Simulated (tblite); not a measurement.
**C$_{2}$H$_{9}$NO$_{3}$Si$_{3}$: geometry relaxation (part 2 of 3)**

C$_{2}$H$_{9}$NO$_{3}$Si$_{3}$; GFN2-xTB geometry optimisation, gas phase (tblite 0.8.0). It belongs to a series of runs on one base structure; here: H on Si replaced by CH=NMe.

Geometry of the input (Å):
```
C  -3.4240  0.5814  0.1377
N  -2.0288  0.4585  -0.1285
C  -1.4421  -0.6731  -0.3188
Si 0.3427  -0.7347  -0.6499
O  0.9941  0.7781  -1.1550
Si 1.6543  1.4759  0.2670
O  3.1988  0.7478  0.5655
Si 2.9444  -0.9345  0.3426
O  1.2720  -1.2393  0.7023
H  -4.0108  0.3431  -0.7986
H  -3.8054  -0.0714  0.9425
H  -3.6845  1.6224  0.4244
H  -2.0127  -1.6053  -0.3018
H  0.5534  -1.7560  -1.7056
H  0.8035  0.9989  1.3874
H  1.7035  2.9292  0.2513
H  3.8363  -1.7416  1.1450
H  3.0967  -1.1731  -1.1192
```

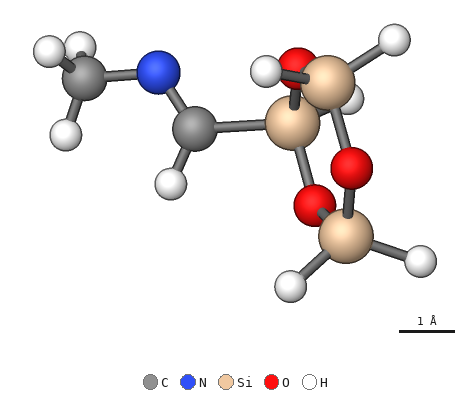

**Figure 1.** The geometry at step 108 of the log (ball-and-stick view, seen at a tilt).

Trajectory as extended XYZ, continued:
```
18
Properties=species:S:1:pos:R:3:forces:R:3 step=54 energy=-802.25279
C    -3.5713    0.1820    0.2222    0.0050  -0.0270   0.0540
N    -2.2905    0.2839   -0.4032   -0.0400  -0.0600   0.0660
C    -1.4188   -0.6073   -0.2294   -0.0200  -0.0190  -0.0220
Si    0.2706   -0.4113   -1.0447    0.0220   0.0050  -0.0490
O     0.7894    1.1081   -0.8013   -0.0120   0.0430   0.0280
Si    1.9248    1.6944    0.2011   -0.0060   0.0380  -0.0100
O     2.8174    0.4486    0.7455    0.0300  -0.0040   0.0260
Si    2.6996   -1.1471    0.4667    0.0660  -0.0420   0.0560
O     1.3081   -1.4426   -0.3213   -0.0260  -0.0110   0.0110
H    -4.3406    0.3936   -0.5195    0.0160   0.0000  -0.0500
H    -3.7619   -0.7986    0.6841    0.0260   0.0330   0.0180
H    -3.6325    0.9590    0.9877   -0.0100  -0.0160  -0.0260
H    -1.6374   -1.5003    0.3875    0.0150   0.0370  -0.0500
H     0.3735   -0.6426   -2.4778   -0.0140   0.0020   0.0230
H     1.2751    2.2692    1.3698    0.0100  -0.0010  -0.0180
H     2.7739    2.5297   -0.6308    0.0230  -0.0120   0.0140
H     2.5977   -1.8195    1.7545   -0.0420   0.0650  -0.0450
H     3.8140   -1.4932   -0.4028   -0.0420  -0.0310  -0.0260
18
Properties=species:S:1:pos:R:3:forces:R:3 step=63 energy=-802.26200
C    -3.5845    0.1334    0.2352   -0.0040   0.0140   0.0440
N    -2.3160    0.2767   -0.4037   -0.0200  -0.0220  -0.0210
C    -1.4112   -0.5828   -0.2466    0.0100   0.0250  -0.0090
Si    0.2705   -0.3586   -1.0676    0.0260   0.0000  -0.0250
O     0.8156    1.1481   -0.8016    0.0010   0.0360  -0.0250
Si    1.9772    1.7058    0.1881   -0.0230   0.0320  -0.0030
O     2.8346    0.4442    0.7546    0.0120   0.0070  -0.0230
Si    2.6655   -1.1492    0.4865   -0.0040  -0.0390   0.0220
O     1.2811   -1.4027   -0.3275   -0.0120  -0.0570  -0.0230
H    -4.3640    0.3482   -0.4956    0.0050  -0.0520  -0.0310
H    -3.7494   -0.8551    0.6895    0.0210   0.0300  -0.0110
H    -3.6497    0.8995    1.0092   -0.0280   0.0170   0.0360
H    -1.5824   -1.4785    0.3764   -0.0340  -0.0370  -0.0120
H     0.3627   -0.5868   -2.5041    0.0190   0.0190   0.0770
H     1.3166    2.3119    1.3336    0.0410   0.0150   0.0140
H     2.8681    2.4999   -0.6415   -0.0040  -0.0160   0.0080
H     2.5012   -1.7825    1.7870   -0.0020   0.0300  -0.0460
H     3.7554   -1.5652   -0.3834   -0.0040  -0.0010   0.0270
18
Properties=species:S:1:pos:R:3:forces:R:3 step=72 energy=-802.27052
C    -3.5928    0.0947    0.2521   -0.0100   0.0050   0.0390
N    -2.3273    0.2752   -0.3823   -0.0150  -0.0260  -0.0100
C    -1.4139   -0.5806   -0.2589    0.0160   0.0710   0.0200
Si    0.2652   -0.3096   -1.0724    0.0170  -0.0110  -0.0530
O     0.8214    1.1908   -0.7865   -0.0270   0.0120   0.0300
Si    2.0201    1.7242    0.1726   -0.0040  -0.0080   0.0030
O     2.8383    0.4356    0.7316    0.0340  -0.0110   0.0240
Si    2.6209   -1.1555    0.4942    0.0210  -0.0330   0.0350
O     1.2650   -1.3899   -0.3710    0.0000   0.0070   0.0280
H    -4.3722    0.2605   -0.4928    0.0070  -0.0320   0.0240
H    -3.7207   -0.8903    0.7253    0.0100   0.0020  -0.0330
H    -3.6931    0.8694    1.0139   -0.0390   0.0290  -0.0090
H    -1.5757   -1.5003    0.3337   -0.0080   0.0020  -0.0390
H     0.3685   -0.4944   -2.5115   -0.0060  -0.0100   0.0090
H     1.4161    2.3815    1.3204    0.0060  -0.0080   0.0070
H     2.9510    2.4608   -0.6627   -0.0150   0.0290  -0.0520
H     2.4015   -1.7331    1.8115   -0.0160  -0.0110  -0.0340
H     3.7190   -1.6325   -0.3289    0.0300  -0.0070   0.0090
18
Properties=species:S:1:pos:R:3:forces:R:3 step=81 energy=-802.27919
C    -3.6055    0.0612    0.2743   -0.0140   0.0070   0.0010
N    -2.3449    0.3074   -0.3488   -0.0040  -0.0140  -0.0150
C    -1.4207   -0.5425   -0.2803    0.0030  -0.0100   0.0000
Si    0.2646   -0.2613   -1.0765    0.0020   0.0010  -0.0180
O     0.8190    1.2278   -0.7420   -0.0030   0.0120  -0.0060
Si    2.0732    1.7310    0.1612   -0.0190  -0.0070   0.0120
O     2.8709    0.4238    0.7090    0.0130  -0.0080   0.0020
Si    2.5946   -1.1650    0.5067    0.0090  -0.0060   0.0150
O     1.2509   -1.3634   -0.3867    0.0230   0.0170   0.0030
H    -4.3823    0.1416   -0.4871    0.0020   0.0100  -0.0070
H    -3.6749   -0.9195    0.7679    0.0170   0.0100   0.0040
H    -3.7768    0.8537    1.0042   -0.0210  -0.0090   0.0020
H    -1.5782   -1.5003    0.2495   -0.0050  -0.0050   0.0060
H     0.3833   -0.4328   -2.5169   -0.0070   0.0020   0.0170
H     1.5248    2.4214    1.3168    0.0080  -0.0100   0.0180
H     2.9787    2.4409   -0.7250    0.0130  -0.0020  -0.0260
H     2.3049   -1.7184    1.8204    0.0040   0.0050  -0.0010
H     3.7097   -1.6994   -0.2582   -0.0200   0.0070  -0.0070
18
Properties=species:S:1:pos:R:3:forces:R:3 step=90 energy=-802.27995
C    -3.6069    0.0601    0.2741   -0.0110   0.0060  -0.0050
N    -2.3455    0.3097   -0.3464    0.0030  -0.0070   0.0040
C    -1.4230   -0.5426   -0.2824    0.0020  -0.0050  -0.0010
Si    0.2639   -0.2571   -1.0741    0.0010   0.0030  -0.0020
O     0.8166    1.2323   -0.7364   -0.0030   0.0000   0.0050
Si    2.0766    1.7309    0.1618   -0.0050  -0.0060   0.0010
O     2.8786    0.4248    0.7065    0.0090  -0.0020   0.0010
Si    2.5963   -1.1632    0.5103   -0.0010  -0.0040  -0.0020
O     1.2538   -1.3562   -0.3856   -0.0070   0.0010   0.0030
H    -4.3802    0.1290   -0.4922   -0.0030  -0.0050  -0.0020
H    -3.6675   -0.9171    0.7754   -0.0060   0.0040  -0.0050
H    -3.7912    0.8560    0.9971    0.0000  -0.0050  -0.0020
H    -1.5845   -1.5045    0.2397    0.0040   0.0070   0.0060
H     0.3801   -0.4273   -2.5146   -0.0010   0.0020   0.0100
H     1.5387    2.4143    1.3268    0.0080   0.0010   0.0000
H     2.9770    2.4339   -0.7366    0.0040   0.0040  -0.0030
H     2.3063   -1.7116    1.8262    0.0040   0.0050  -0.0070
H     3.7021   -1.7050   -0.2613    0.0040   0.0010  -0.0020
18
Properties=species:S:1:pos:R:3:forces:R:3 step=99 energy=-802.28115
C    -3.6311    0.0486    0.2546   -0.0040  -0.0140   0.0120
N    -2.3666    0.2974   -0.3611   -0.0040  -0.0030   0.0040
C    -1.4302   -0.5369   -0.2658   -0.0030   0.0210  -0.0140
Si    0.2565   -0.2421   -1.0545    0.0240  -0.0050  -0.0090
O     0.8099    1.2431   -0.6999    0.0080  -0.0020  -0.0030
Si    2.1018    1.7301    0.1601   -0.0320   0.0060   0.0010
O     2.9063    0.4197    0.6854    0.0210  -0.0070   0.0010
Si    2.6015   -1.1655    0.5027    0.0270   0.0030  -0.0030
O     1.2471   -1.3481   -0.3761   -0.0040  -0.0050   0.0050
H    -4.4042    0.1138   -0.5129    0.0270   0.0060   0.0060
H    -3.6921   -0.9266    0.7589   -0.0040  -0.0140   0.0030
H    -3.8181    0.8439    0.9787    0.0050  -0.0050  -0.0320
H    -1.5740   -1.4888    0.2782   -0.0280   0.0060   0.0160
H     0.3757   -0.4069   -2.4962   -0.0090   0.0130   0.0220
H     1.5985    2.4076    1.3434    0.0030   0.0280  -0.0030
H     2.9850    2.4249   -0.7617   -0.0050   0.0040   0.0040
H     2.3223   -1.6965    1.8275   -0.0020  -0.0140  -0.0040
H     3.7030   -1.7113   -0.2730   -0.0190  -0.0180  -0.0060
18
Properties=species:S:1:pos:R:3:forces:R:3 step=108 energy=-802.28459
C    -3.6881    0.0220    0.1960   -0.0030   0.0130  -0.0060
N    -2.4108    0.2689   -0.3948    0.0010  -0.0210   0.0120
C    -1.4530   -0.5261   -0.2144   -0.0110   0.0090   0.0070
Si    0.2436   -0.2247   -0.9791    0.0090   0.0170  -0.0060
O     0.7938    1.2547   -0.5920    0.0030   0.0100   0.0230
Si    2.1506    1.7310    0.1678   -0.0130  -0.0070  -0.0150
O     2.9932    0.4127    0.6095    0.0020  -0.0210   0.0250
Si    2.6444   -1.1686    0.4790   -0.0020   0.0020  -0.0130
O     1.2390   -1.3373   -0.3211   -0.0250  -0.0050  -0.0130
H    -4.4413    0.0668   -0.5921    0.0170  -0.0020   0.0030
H    -3.7624   -0.9407    0.7242    0.0420   0.0270  -0.0100
H    -3.8934    0.8368    0.8931   -0.0170  -0.0200  -0.0150
H    -1.5926   -1.4443    0.3849    0.0010  -0.0110   0.0120
H     0.3540   -0.3492   -2.4256   -0.0010  -0.0060   0.0140
H     1.7507    2.4068    1.3914   -0.0140   0.0080  -0.0170
H     2.9647    2.4249   -0.8150    0.0110   0.0230  -0.0020
H     2.4065   -1.6778    1.8212    0.0250  -0.0040  -0.0100
H     3.6922   -1.7494   -0.3446   -0.0230  -0.0100   0.0090
18
Properties=species:S:1:pos:R:3:forces:R:3 step=116 energy=-802.28690
C    -3.7193    0.0048    0.1589    0.0010  -0.0070   0.0070
N    -2.4334    0.2631   -0.4067   -0.0040  -0.0020   0.0130
C    -1.4683   -0.5108   -0.1808    0.0100   0.0150  -0.0040
Si    0.2332   -0.2007   -0.9269    0.0110  -0.0050  -0.0130
O     0.7880    1.2695   -0.5134   -0.0160   0.0020  -0.0160
Si    2.1892    1.7310    0.1697    0.0050   0.0170  -0.0100
O     3.0411    0.4019    0.5589    0.0040   0.0020   0.0080
Si    2.6587   -1.1740    0.4609   -0.0010  -0.0310   0.0070
O     1.2204   -1.3276   -0.2818   -0.0030  -0.0010   0.0070
H    -4.4534    0.0065   -0.6475    0.0080  -0.0020  -0.0060
H    -3.7759   -0.9446    0.7112   -0.0020   0.0040   0.0090
H    -3.9650    0.8307    0.8290   -0.0030  -0.0050  -0.0180
H    -1.6072   -1.4164    0.4380    0.0010   0.0060   0.0090
H     0.3456   -0.3125   -2.3748   -0.0040   0.0060   0.0080
H     1.8462    2.4074    1.4090   -0.0070   0.0080   0.0120
H     2.9590    2.4364   -0.8421    0.0020  -0.0160   0.0050
H     2.4751   -1.6630    1.8192    0.0030  -0.0030  -0.0160
H     3.6572   -1.7955   -0.3926   -0.0060   0.0130  -0.0040
18
Properties=species:S:1:pos:R:3:forces:R:3 step=125 energy=-802.28819
C    -3.7269    0.0010    0.1461   -0.0040   0.0040   0.0080
N    -2.4357    0.2641   -0.4042    0.0020  -0.0140   0.0050
C    -1.4659   -0.4979   -0.1587   -0.0290   0.0020  -0.0210
Si    0.2316   -0.1956   -0.9129    0.0050   0.0000   0.0040
O     0.7873    1.2768   -0.5087    0.0240   0.0000  -0.0020
Si    2.1925    1.7313    0.1720    0.0050  -0.0060   0.0010
O     3.0428    0.3982    0.5549   -0.0080   0.0040   0.0190
Si    2.6626   -1.1782    0.4541    0.0000  -0.0160  -0.0040
O     1.2059   -1.3254   -0.2539    0.0240   0.0040  -0.0060
H    -4.4438   -0.0211   -0.6764    0.0080  -0.0140   0.0270
H    -3.7820   -0.9376    0.7174   -0.0040   0.0090  -0.0100
H    -3.9959    0.8366    0.7948   -0.0020  -0.0030  -0.0210
H    -1.6002   -1.3962    0.4718   -0.0110   0.0130   0.0080
H     0.3436   -0.3097   -2.3608   -0.0040  -0.0040   0.0170
H     1.8529    2.4047    1.4148    0.0030   0.0030  -0.0040
H     2.9651    2.4305   -0.8418   -0.0020  -0.0040   0.0060
H     2.5150   -1.6876    1.8092   -0.0060   0.0130  -0.0200
H     3.6425   -1.7879   -0.4292   -0.0020   0.0080  -0.0060
18
Properties=species:S:1:pos:R:3:forces:R:3 step=134 energy=-802.29018
C    -3.7692   -0.0268    0.1014    0.0270  -0.0190   0.0140
N    -2.4685    0.2495   -0.4209   -0.0080  -0.0030  -0.0100
C    -1.4821   -0.4627   -0.1036    0.0060  -0.0040  -0.0170
Si    0.2222   -0.1640   -0.8518   -0.0170  -0.0110  -0.0140
O     0.8093    1.2981   -0.4524   -0.0300  -0.0250   0.0010
Si    2.2435    1.7292    0.1820   -0.0230  -0.0020   0.0030
O     3.0780    0.3824    0.5461    0.0210   0.0170   0.0110
Si    2.6811   -1.1882    0.4256   -0.0020  -0.0050   0.0320
O     1.1878   -1.3076   -0.2033   -0.0330   0.0000  -0.0290
H    -4.4512   -0.1340   -0.7411   -0.0290  -0.0120  -0.0420
H    -3.8179   -0.9255    0.7325    0.0370  -0.0180   0.0080
H    -4.0975    0.8368    0.6785    0.0020   0.0590   0.0160
H    -1.6104   -1.3260    0.5757    0.0190   0.0170   0.0010
H     0.3258   -0.2763   -2.3025   -0.0190   0.0030   0.0420
H     1.9505    2.4124    1.4305    0.0080   0.0060   0.0080
H     2.9891    2.4127   -0.8610    0.0180   0.0040  -0.0010
H     2.5948   -1.7210    1.7758   -0.0010   0.0010  -0.0090
H     3.6058   -1.7827   -0.5232    0.0230  -0.0100  -0.0150
18
Properties=species:S:1:pos:R:3:forces:R:3 step=143 energy=-802.29265
C    -3.7684   -0.0338    0.1012    0.0150  -0.0060  -0.0100
N    -2.4741    0.2411   -0.4370    0.0030  -0.0090  -0.0200
C    -1.4796   -0.4498   -0.0983    0.0120   0.0100   0.0110
Si    0.2186   -0.1597   -0.8603    0.0000  -0.0050  -0.0100
O     0.8160    1.2976   -0.4574   -0.0020  -0.0040   0.0050
Si    2.2456    1.7255    0.1908   -0.0190   0.0020   0.0030
O     3.0547    0.3770    0.6048   -0.0080   0.0200   0.0000
Si    2.6755   -1.1921    0.4220   -0.0170  -0.0080  -0.0070
O     1.1922   -1.3092   -0.2345   -0.0050   0.0120   0.0030
H    -4.4503   -0.1914   -0.7352   -0.0100  -0.0030  -0.0020
H    -3.7924   -0.9082    0.7673   -0.0040   0.0100   0.0220
H    -4.1106    0.8503    0.6410    0.0110  -0.0020  -0.0020
H    -1.5960   -1.2864    0.6154    0.0060   0.0040   0.0030
H     0.2925   -0.2670   -2.3110    0.0090   0.0100   0.0070
H     1.9441    2.4459    1.4166    0.0050  -0.0140   0.0020
H     3.0249    2.3754   -0.8507   -0.0070   0.0010   0.0000
H     2.5807   -1.7690    1.7528   -0.0040   0.0030  -0.0080
H     3.6179   -1.7398   -0.5391    0.0140  -0.0220   0.0000
18
Properties=species:S:1:pos:R:3:forces:R:3 step=152 energy=-802.29578
C    -3.8008   -0.0784    0.0463   -0.0190  -0.0080   0.0030
N    -2.5080    0.1750   -0.5065    0.0980  -0.0990   0.0850
C    -1.4882   -0.4003   -0.0437   -0.0860   0.0220  -0.0240
Si    0.2056   -0.1182   -0.8117    0.0360  -0.0240  -0.0070
O     0.8120    1.3240   -0.3661    0.0050   0.0140  -0.0220
Si    2.2790    1.7220    0.2145    0.0120  -0.0130   0.0140
O     3.0713    0.3560    0.6056    0.0300   0.0140  -0.0050
Si    2.6872   -1.2064    0.3812   -0.0490   0.0120  -0.0070
O     1.1784   -1.2853   -0.2194   -0.0200  -0.0350   0.0040
H    -4.4622   -0.3645   -0.7750    0.0160   0.0150   0.0730
H    -3.8116   -0.8585    0.8252    0.0200   0.0670  -0.0630
H    -4.1749    0.8587    0.4648   -0.0160  -0.0440  -0.0290
H    -1.5777   -1.1275    0.7858   -0.0190   0.0440  -0.0170
H     0.2691   -0.2025   -2.2627    0.0070   0.0340  -0.0170
H     2.0395    2.4532    1.4486    0.0130  -0.0270  -0.0260
H     3.0409    2.3384   -0.8621   -0.0360   0.0130   0.0240
H     2.6497   -1.8314    1.6903   -0.0250   0.0030   0.0410
H     3.5818   -1.7480   -0.6267    0.0340   0.0110  -0.0270
18
Properties=species:S:1:pos:R:3:forces:R:3 step=161 energy=-802.30276
C    -3.7899   -0.1188    0.0482   -0.0360  -0.0150   0.0150
N    -2.5196    0.1034   -0.5677   -0.0220  -0.0280   0.0100
C    -1.4725   -0.3649   -0.0516   -0.0530   0.0410  -0.0160
Si    0.2089   -0.0818   -0.8467   -0.0190  -0.0330  -0.0100
O     0.8137    1.3478   -0.3576    0.0180  -0.0360   0.0160
Si    2.2876    1.7045    0.2303    0.0080   0.0560   0.0100
O     3.0483    0.3265    0.6345    0.0320   0.0510  -0.0080
Si    2.6516   -1.2260    0.3712   -0.0270  -0.0180   0.0140
O     1.1657   -1.2757   -0.2838    0.0040  -0.0300  -0.0140
H    -4.4768   -0.5182   -0.7003    0.0640   0.0000  -0.0070
H    -3.7475   -0.8013    0.9112   -0.0110   0.0600  -0.0130
H    -4.1834    0.8500    0.3631    0.0110  -0.0320   0.0120
H    -1.5298   -0.9714    0.8717    0.0220   0.0030  -0.0010
H     0.2879   -0.1079   -2.2977   -0.0210   0.0020  -0.0140
H     2.0676    2.4508    1.4578    0.0010  -0.0330  -0.0110
H     3.0469    2.3029   -0.8562    0.0210   0.0250   0.0130
H     2.5514   -1.8592    1.6745   -0.0060  -0.0070   0.0130
H     3.5812   -1.7545   -0.6126    0.0130  -0.0050  -0.0100
```

The GFN2-xTB geometry optimisation behind this (18 atoms in its input) needed 1.9 s on one thread of Arm Neoverse V2, with a peak memory of 0.18 GiB. The host was shared with other jobs, which can slow a run.
